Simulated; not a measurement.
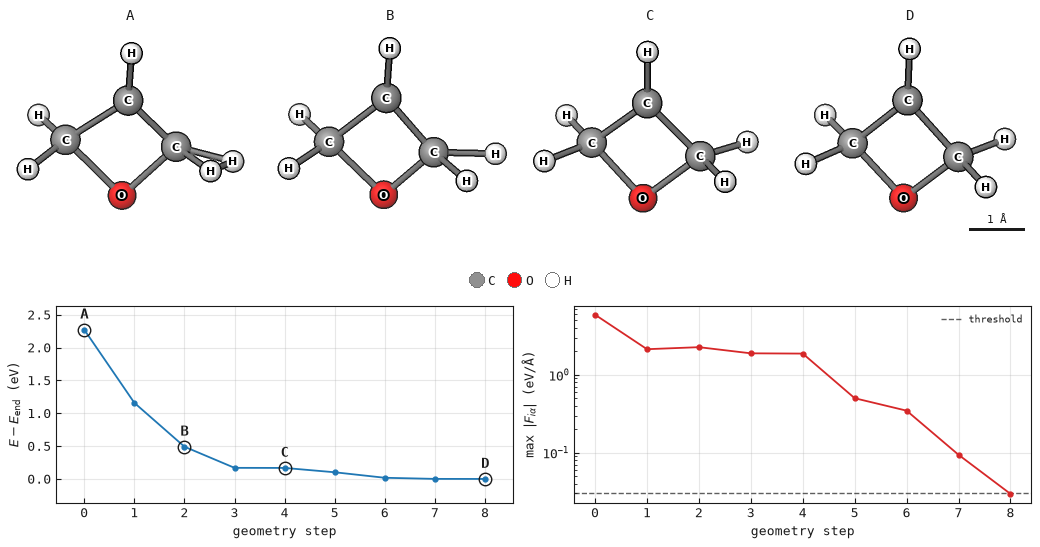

Frames of a relaxation of C3H5O (charge +1), marked on the history of the run. The picture is a ball-and-stick view, seen at a tilt.



Computed with an electronic-structure code, RKS PBE-D4/def2-SVP.

Input
```yaml
crystal:
  periodic: [false, false, false]
  atoms:
    - {symbol: C, position_ang: [-0.685449, 0.656005, -0.357196]}
    - {symbol: C, position_ang: [0.618305, 0.777560, -0.484569]}
    - {symbol: O, position_ang: [0.956980, -0.363199, 0.387080]}
    - {symbol: C, position_ang: [-0.565865, -0.564740, 0.488372]}
    - {symbol: H, position_ang: [-1.531256, 1.235737, -0.690378]}
    - {symbol: H, position_ang: [1.418258, 1.377282, -0.891444]}
    - {symbol: H, position_ang: [1.007844, 1.717001, -0.185721]}
    - {symbol: H, position_ang: [-0.826714, -0.499275, 1.543651]}
    - {symbol: H, position_ang: [-0.828243, -1.525418, 0.045239]}
basis:
  gaussian: {orbitals: def2-SVP}
total_charge: 1
hamiltonian: {xc: pbe, dispersion: d4}
relax: {f_tol: 0.03, max_steps: 250}
```

Run as
```bash
dft run in.yaml --threads 2 --pin off --events-out ev --progress --plain --max-ram 4352MiB
```

> What happens along the run?

The energy falls by 2.273 eV in 8 geometry steps. Largest force component: 5.9 eV/Å at the start, 0.03 eV/Å at the end. The largest move after the best rigid fit is that of H6, 0.65 Å. By element the largest moves are H 0.65 Å, C 0.24 Å, O 0.11 Å. Some distances before and after: H6–H7 0.884 → 1.776 Å, C1–C2 1.316 → 1.455 Å, O3–C4 1.539 → 1.426 Å, C2–H7 1.060 → 1.127 Å. Among the angles between lasting bonds that change: H6–C2–H7 48.8° → 104.0°, C1–C2–H6 145.3° → 116.2°, H8–C4–H9 112.9° → 104.0°. From step 0 to 2: H6 moves most (0.29 Å), energy −1.782 eV. From step 2 to 4: H6 moves most (0.39 Å), energy −0.323 eV. From step 4 to 8: H7 moves most (0.10 Å), energy −0.168 eV.

Run time: the run behind this (9 atoms in its input) needed 11 s (wall time) on 2 threads of Arm Neoverse V2. The host was shared, so the time is rough. The program was a development build.
